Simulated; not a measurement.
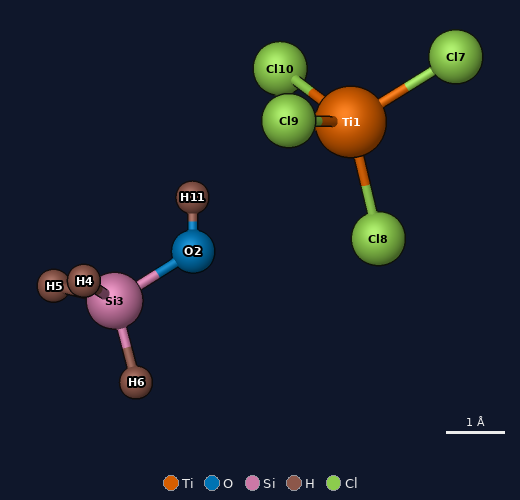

*The starting structure (ball-and-stick view, seen at a tilt; atoms are numbered from 1 in the order of the input). Sticks mark near contacts.*

Bond lengths as drawn: Cl–Ti 2.16 to 2.19 Å, H–O 0.94 Å, H–Si 1.47 to 1.48 Å and O–Si 1.65 Å.

## Molecular dynamics of TiSiH4Cl4O (part 1 of 3)

The run: molecular dynamics of TiSiH4Cl4O. Method and program: RHF/def2-SVP.

It belongs to a series of runs on one base structure; here: dynamics from the highest image of the converged band. Figures and captions count atoms from 1; the log counts them from 0 in places.

## Input
```yaml
crystal:
  periodic: [false, false, false]
  atoms:
    - { symbol: Ti, position_ang: [0.751982, -0.439966, -1.116027] }
    - { symbol: O, position_ang: [-0.325051, -0.096486, 3.038999] }
    - { symbol: Si, position_ang: [-1.693893, -0.452645, 3.890484] }
    - { symbol: H, position_ang: [-2.588267, -1.346946, 3.116425] }
    - { symbol: H, position_ang: [-1.377278, -1.124569, 5.173728] }
    - { symbol: H, position_ang: [-2.378019, 0.826155, 4.154276] }
    - { symbol: Cl, position_ang: [2.148215, -0.096652, -2.737137] }
    - { symbol: Cl, position_ang: [0.071025, 1.459928, -0.349961] }
    - { symbol: Cl, position_ang: [-0.939114, -1.576033, -1.854922] }
    - { symbol: Cl, position_ang: [1.757211, -1.584451, 0.450703] }
    - { symbol: H, position_ang: [0.291688, -0.767235, 2.792634] }
basis:
  gaussian: { orbitals: def2-SVP }
hamiltonian:
  xc: hf
md:
  timestep: 0.5
  n_steps: 123
  ensemble: nve
  temperature: 300.0
  initial_velocities: maxwell_boltzmann
  seed: 10058
```

Run as:
```bash
dft run input.yaml --threads 4 --pin off --max-ram 5120MiB --backend cpu --events-out ev --progress --plain --runs-dir out
```

## The program's output
```
Engine: dft, aarch64-unknown-linux-gnu
Functional definition: HF
  exchange = exact_x
  correlation = 0
1619 factors; integrals over basis functions are off by at most 4.3e-4 eV
mean field evaluation 1: about -83038.7840 eV, gradient 5.3e1 eV
mean field evaluation 2: about -83038.8948 eV, gradient 5.3e1 eV
mean field evaluation 4: about -83047.6091 eV, gradient 1.1e1 eV
mean field evaluation 8: about -83047.8798 eV, gradient 4.1e-1 eV
mean field -83047.88146136 eV, -3051.9533518291 hartree, gradient 1.9e-5 eV, S^2 0.000000; 0 other end points of the search recorded, 0 dependent functions left out
the calculation of the forces begins
reference -83047.88146136 eV, -3051.9533518291 hartree; 58, 58 occupied and 97, 97 virtual orbitals, 1619 factors
md step     0: t =     0.00 fs  T =   300.0 K  F+E_penalty+E_count = -83047.88146136 eV  E_kin = 0.349002 eV  conserved = -83047.53245936 eV  (41 SCF iters)
these checks for a lower state are left out or cut short: starts, cluster_reference, orbital_swaps, neighbouring_geometries, increment
1619 factors; integrals over basis functions are off by at most 4.5e-4 eV
mean field evaluation 16: about -83047.8737 eV, gradient 9.0e-1 eV
mean field -83047.87627252 eV, -3051.9531611427 hartree, gradient 1.2e-5 eV, S^2 0.000000; 0 other end points of the search recorded, 0 dependent functions left out
the calculation of the forces begins
reference -83047.87627252 eV, -3051.9531611427 hartree; 58, 58 occupied and 97, 97 virtual orbitals, 1619 factors
md step     1: t =     0.50 fs  T =   295.6 K  F+E_penalty+E_count = -83047.87627252 eV  E_kin = 0.343925 eV  conserved = -83047.53234769 eV  (44 SCF iters)
[... from here on the SCF iterations and repeated set-up lines of each step are left out, up to the last step ...]
md step     2: t =     1.00 fs  T =   284.2 K  F+E_penalty+E_count = -83047.86272422 eV  E_kin = 0.330585 eV  conserved = -83047.53213933 eV  (44 SCF iters)
md step     3: t =     1.50 fs  T =   268.2 K  F+E_penalty+E_count = -83047.84395962 eV  E_kin = 0.312054 eV  conserved = -83047.53190526 eV  (44 SCF iters)
md step     4: t =     2.00 fs  T =   250.9 K  F+E_penalty+E_count = -83047.82357903 eV  E_kin = 0.291870 eV  conserved = -83047.53170905 eV  (45 SCF iters)
md step     5: t =     2.50 fs  T =   234.7 K  F+E_penalty+E_count = -83047.80463334 eV  E_kin = 0.273045 eV  conserved = -83047.53158800 eV  (44 SCF iters)
md step     6: t =     3.00 fs  T =   221.3 K  F+E_penalty+E_count = -83047.78903075 eV  E_kin = 0.257486 eV  conserved = -83047.53154501 eV  (44 SCF iters)
md step     7: t =     3.50 fs  T =   211.4 K  F+E_penalty+E_count = -83047.77747711 eV  E_kin = 0.245923 eV  conserved = -83047.53155368 eV  (44 SCF iters)
md step     8: t =     4.00 fs  T =   204.8 K  F+E_penalty+E_count = -83047.76987494 eV  E_kin = 0.238300 eV  conserved = -83047.53157538 eV  (45 SCF iters)
md step     9: t =     4.50 fs  T =   201.4 K  F+E_penalty+E_count = -83047.76592082 eV  E_kin = 0.234339 eV  conserved = -83047.53158175 eV  (44 SCF iters)
md step    10: t =     5.00 fs  T =   201.1 K  F+E_penalty+E_count = -83047.76552402 eV  E_kin = 0.233946 eV  conserved = -83047.53157821 eV  (45 SCF iters)
md step    11: t =     5.50 fs  T =   203.8 K  F+E_penalty+E_count = -83047.76871257 eV  E_kin = 0.237107 eV  conserved = -83047.53160510 eV  (44 SCF iters)
md step    12: t =     6.00 fs  T =   209.2 K  F+E_penalty+E_count = -83047.77503043 eV  E_kin = 0.243324 eV  conserved = -83047.53170653 eV  (45 SCF iters)
md step    13: t =     6.50 fs  T =   215.8 K  F+E_penalty+E_count = -83047.78289119 eV  E_kin = 0.251003 eV  conserved = -83047.53188772 eV  (44 SCF iters)
md step    14: t =     7.00 fs  T =   221.3 K  F+E_penalty+E_count = -83047.78952377 eV  E_kin = 0.257427 eV  conserved = -83047.53209655 eV  (44 SCF iters)
md step    15: t =     7.50 fs  T =   223.1 K  F+E_penalty+E_count = -83047.79177544 eV  E_kin = 0.259525 eV  conserved = -83047.53225036 eV  (43 SCF iters)
md step    16: t =     8.00 fs  T =   219.3 K  F+E_penalty+E_count = -83047.78738907 eV  E_kin = 0.255109 eV  conserved = -83047.53227958 eV  (44 SCF iters)
md step    17: t =     8.50 fs  T =   209.7 K  F+E_penalty+E_count = -83047.77606311 eV  E_kin = 0.243900 eV  conserved = -83047.53216261 eV  (43 SCF iters)
md step    18: t =     9.00 fs  T =   195.9 K  F+E_penalty+E_count = -83047.75977765 eV  E_kin = 0.227847 eV  conserved = -83047.53193026 eV  (68 SCF iters)
md step    19: t =     9.50 fs  T =   181.1 K  F+E_penalty+E_count = -83047.74229846 eV  E_kin = 0.210647 eV  conserved = -83047.53165130 eV  (44 SCF iters)
md step    20: t =    10.00 fs  T =   169.1 K  F+E_penalty+E_count = -83047.72807900 eV  E_kin = 0.196668 eV  conserved = -83047.53141082 eV  (44 SCF iters)
md step    21: t =    10.50 fs  T =   163.0 K  F+E_penalty+E_count = -83047.72092153 eV  E_kin = 0.189638 eV  conserved = -83047.53128370 eV  (44 SCF iters)
md step    22: t =    11.00 fs  T =   164.6 K  F+E_penalty+E_count = -83047.72282381 eV  E_kin = 0.191517 eV  conserved = -83047.53130705 eV  (44 SCF iters)
md step    23: t =    11.50 fs  T =   173.6 K  F+E_penalty+E_count = -83047.73343050 eV  E_kin = 0.201968 eV  conserved = -83047.53146279 eV  (44 SCF iters)
md step    24: t =    12.00 fs  T =   187.9 K  F+E_penalty+E_count = -83047.75033025 eV  E_kin = 0.218645 eV  conserved = -83047.53168534 eV  (44 SCF iters)
md step    25: t =    12.50 fs  T =   204.7 K  F+E_penalty+E_count = -83047.77005713 eV  E_kin = 0.238160 eV  conserved = -83047.53189706 eV  (45 SCF iters)
md step    26: t =    13.00 fs  T =   221.1 K  F+E_penalty+E_count = -83047.78925761 eV  E_kin = 0.257207 eV  conserved = -83047.53205077 eV  (44 SCF iters)
md step    27: t =    13.50 fs  T =   234.9 K  F+E_penalty+E_count = -83047.80540239 eV  E_kin = 0.273256 eV  conserved = -83047.53214630 eV  (45 SCF iters)
md step    28: t =    14.00 fs  T =   244.6 K  F+E_penalty+E_count = -83047.81681360 eV  E_kin = 0.284606 eV  conserved = -83047.53220713 eV  (44 SCF iters)
md step    29: t =    14.50 fs  T =   249.4 K  F+E_penalty+E_count = -83047.82235368 eV  E_kin = 0.290112 eV  conserved = -83047.53224129 eV  (44 SCF iters)
md step    30: t =    15.00 fs  T =   248.5 K  F+E_penalty+E_count = -83047.82133631 eV  E_kin = 0.289108 eV  conserved = -83047.53222800 eV  (44 SCF iters)
md step    31: t =    15.50 fs  T =   242.2 K  F+E_penalty+E_count = -83047.81385384 eV  E_kin = 0.281713 eV  conserved = -83047.53214039 eV  (44 SCF iters)
md step    32: t =    16.00 fs  T =   231.4 K  F+E_penalty+E_count = -83047.80119102 eV  E_kin = 0.269215 eV  conserved = -83047.53197556 eV  (44 SCF iters)
md step    33: t =    16.50 fs  T =   218.4 K  F+E_penalty+E_count = -83047.78585869 eV  E_kin = 0.254091 eV  conserved = -83047.53176769 eV  (44 SCF iters)
md step    34: t =    17.00 fs  T =   205.9 K  F+E_penalty+E_count = -83047.77106959 eV  E_kin = 0.239497 eV  conserved = -83047.53157266 eV  (44 SCF iters)
md step    35: t =    17.50 fs  T =   196.4 K  F+E_penalty+E_count = -83047.75986993 eV  E_kin = 0.228427 eV  conserved = -83047.53144299 eV  (44 SCF iters)
md step    36: t =    18.00 fs  T =   191.6 K  F+E_penalty+E_count = -83047.75430231 eV  E_kin = 0.222893 eV  conserved = -83047.53140914 eV  (44 SCF iters)
md step    37: t =    18.50 fs  T =   192.1 K  F+E_penalty+E_count = -83047.75491077 eV  E_kin = 0.223440 eV  conserved = -83047.53147091 eV  (44 SCF iters)
md step    38: t =    19.00 fs  T =   197.0 K  F+E_penalty+E_count = -83047.76073807 eV  E_kin = 0.229139 eV  conserved = -83047.53159858 eV  (44 SCF iters)
md step    39: t =    19.50 fs  T =   204.6 K  F+E_penalty+E_count = -83047.76979327 eV  E_kin = 0.238049 eV  conserved = -83047.53174462 eV  (45 SCF iters)
md step    40: t =    20.00 fs  T =   213.1 K  F+E_penalty+E_count = -83047.77980032 eV  E_kin = 0.247936 eV  conserved = -83047.53186397 eV  (45 SCF iters)
md step    41: t =    20.50 fs  T =   220.9 K  F+E_penalty+E_count = -83047.78890156 eV  E_kin = 0.256964 eV  conserved = -83047.53193731 eV  (43 SCF iters)
md step    42: t =    21.00 fs  T =   226.9 K  F+E_penalty+E_count = -83047.79596148 eV  E_kin = 0.263981 eV  conserved = -83047.53198044 eV  (44 SCF iters)
md step    43: t =    21.50 fs  T =   230.6 K  F+E_penalty+E_count = -83047.80032589 eV  E_kin = 0.268296 eV  conserved = -83047.53202942 eV  (43 SCF iters)
md step    44: t =    22.00 fs  T =   231.4 K  F+E_penalty+E_count = -83047.80129219 eV  E_kin = 0.269190 eV  conserved = -83047.53210234 eV  (44 SCF iters)
md step    45: t =    22.50 fs  T =   228.4 K  F+E_penalty+E_count = -83047.79785981 eV  E_kin = 0.265690 eV  conserved = -83047.53216960 eV  (45 SCF iters)
md step    46: t =    23.00 fs  T =   220.9 K  F+E_penalty+E_count = -83047.78917299 eV  E_kin = 0.257006 eV  conserved = -83047.53216681 eV  (43 SCF iters)
md step    47: t =    23.50 fs  T =   209.2 K  F+E_penalty+E_count = -83047.77546632 eV  E_kin = 0.243424 eV  conserved = -83047.53204279 eV  (44 SCF iters)
md step    48: t =    24.00 fs  T =   195.1 K  F+E_penalty+E_count = -83047.75881264 eV  E_kin = 0.227010 eV  conserved = -83047.53180298 eV  (44 SCF iters)
md step    49: t =    24.50 fs  T =   181.8 K  F+E_penalty+E_count = -83047.74302009 eV  E_kin = 0.211502 eV  conserved = -83047.53151795 eV  (68 SCF iters)
md step    50: t =    25.00 fs  T =   173.0 K  F+E_penalty+E_count = -83047.73254869 eV  E_kin = 0.201256 eV  conserved = -83047.53129281 eV  (44 SCF iters)
md step    51: t =    25.50 fs  T =   171.6 K  F+E_penalty+E_count = -83047.73090118 eV  E_kin = 0.199683 eV  conserved = -83047.53121854 eV  (44 SCF iters)
md step    52: t =    26.00 fs  T =   178.7 K  F+E_penalty+E_count = -83047.73922693 eV  E_kin = 0.207896 eV  conserved = -83047.53133050 eV  (44 SCF iters)
md step    53: t =    26.50 fs  T =   192.7 K  F+E_penalty+E_count = -83047.75577375 eV  E_kin = 0.224180 eV  conserved = -83047.53159330 eV  (43 SCF iters)
md step    54: t =    27.00 fs  T =   210.2 K  F+E_penalty+E_count = -83047.77642998 eV  E_kin = 0.244515 eV  conserved = -83047.53191534 eV  (44 SCF iters)
md step    55: t =    27.50 fs  T =   226.9 K  F+E_penalty+E_count = -83047.79613146 eV  E_kin = 0.263944 eV  conserved = -83047.53218718 eV  (44 SCF iters)
md step    56: t =    28.00 fs  T =   239.2 K  F+E_penalty+E_count = -83047.81055101 eV  E_kin = 0.278225 eV  conserved = -83047.53232613 eV  (44 SCF iters)
md step    57: t =    28.50 fs  T =   245.0 K  F+E_penalty+E_count = -83047.81737942 eV  E_kin = 0.285069 eV  conserved = -83047.53231065 eV  (44 SCF iters)
md step    58: t =    29.00 fs  T =   244.5 K  F+E_penalty+E_count = -83047.81667569 eV  E_kin = 0.284491 eV  conserved = -83047.53218491 eV  (44 SCF iters)
md step    59: t =    29.50 fs  T =   239.1 K  F+E_penalty+E_count = -83047.81021133 eV  E_kin = 0.278182 eV  conserved = -83047.53202958 eV  (44 SCF iters)
md step    60: t =    30.00 fs  T =   230.7 K  F+E_penalty+E_count = -83047.80027258 eV  E_kin = 0.268365 eV  conserved = -83047.53190769 eV  (44 SCF iters)
md step    61: t =    30.50 fs  T =   220.8 K  F+E_penalty+E_count = -83047.78869933 eV  E_kin = 0.256868 eV  conserved = -83047.53183162 eV  (44 SCF iters)
md step    62: t =    31.00 fs  T =   210.5 K  F+E_penalty+E_count = -83047.77667587 eV  E_kin = 0.244904 eV  conserved = -83047.53177188 eV  (44 SCF iters)
md step    63: t =    31.50 fs  T =   200.7 K  F+E_penalty+E_count = -83047.76516022 eV  E_kin = 0.233466 eV  conserved = -83047.53169396 eV  (44 SCF iters)
md step    64: t =    32.00 fs  T =   192.4 K  F+E_penalty+E_count = -83047.75538953 eV  E_kin = 0.223798 eV  conserved = -83047.53159193 eV  (44 SCF iters)
md step    65: t =    32.50 fs  T =   186.9 K  F+E_penalty+E_count = -83047.74896412 eV  E_kin = 0.217471 eV  conserved = -83047.53149295 eV  (45 SCF iters)
md step    66: t =    33.00 fs  T =   185.7 K  F+E_penalty+E_count = -83047.74742990 eV  E_kin = 0.215990 eV  conserved = -83047.53143943 eV  (44 SCF iters)
md step    67: t =    33.50 fs  T =   189.2 K  F+E_penalty+E_count = -83047.75162112 eV  E_kin = 0.220156 eV  conserved = -83047.53146522 eV  (44 SCF iters)
md step    68: t =    34.00 fs  T =   197.3 K  F+E_penalty+E_count = -83047.76112207 eV  E_kin = 0.229541 eV  conserved = -83047.53158126 eV  (44 SCF iters)
md step    69: t =    34.50 fs  T =   208.3 K  F+E_penalty+E_count = -83047.77410284 eV  E_kin = 0.242334 eV  conserved = -83047.53176839 eV  (43 SCF iters)
md step    70: t =    35.00 fs  T =   219.8 K  F+E_penalty+E_count = -83047.78763785 eV  E_kin = 0.255657 eV  conserved = -83047.53198069 eV  (44 SCF iters)
md step    71: t =    35.50 fs  T =   228.9 K  F+E_penalty+E_count = -83047.79844799 eV  E_kin = 0.266290 eV  conserved = -83047.53215797 eV  (43 SCF iters)
md step    72: t =    36.00 fs  T =   233.5 K  F+E_penalty+E_count = -83047.80384442 eV  E_kin = 0.271595 eV  conserved = -83047.53224963 eV  (44 SCF iters)
md step    73: t =    36.50 fs  T =   232.3 K  F+E_penalty+E_count = -83047.80251039 eV  E_kin = 0.270272 eV  conserved = -83047.53223844 eV  (44 SCF iters)
md step    74: t =    37.00 fs  T =   225.7 K  F+E_penalty+E_count = -83047.79476710 eV  E_kin = 0.262622 eV  conserved = -83047.53214493 eV  (44 SCF iters)
md step    75: t =    37.50 fs  T =   215.1 K  F+E_penalty+E_count = -83047.78223981 eV  E_kin = 0.250230 eV  conserved = -83047.53200992 eV  (44 SCF iters)
md step    76: t =    38.00 fs  T =   202.3 K  F+E_penalty+E_count = -83047.76721742 eV  E_kin = 0.235354 eV  conserved = -83047.53186294 eV  (44 SCF iters)
md step    77: t =    38.50 fs  T =   189.5 K  F+E_penalty+E_count = -83047.75217003 eV  E_kin = 0.220459 eV  conserved = -83047.53171078 eV  (44 SCF iters)
md step    78: t =    39.00 fs  T =   178.8 K  F+E_penalty+E_count = -83047.73959682 eV  E_kin = 0.208039 eV  conserved = -83047.53155818 eV  (44 SCF iters)
md step    79: t =    39.50 fs  T =   172.3 K  F+E_penalty+E_count = -83047.73192474 eV  E_kin = 0.200493 eV  conserved = -83047.53143192 eV  (44 SCF iters)
md step    80: t =    40.00 fs  T =   171.7 K  F+E_penalty+E_count = -83047.73110514 eV  E_kin = 0.199726 eV  conserved = -83047.53137960 eV  (68 SCF iters)
md step    81: t =    40.50 fs  T =   177.5 K  F+E_penalty+E_count = -83047.73792227 eV  E_kin = 0.206483 eV  conserved = -83047.53143923 eV  (44 SCF iters)
```

Time and hardware: the run behind this (11 atoms in its input) took 6.2 min of wall time on 4 threads of Arm Neoverse V1, with a peak memory of 0.55 GiB. The host was shared, and the program was a development build.
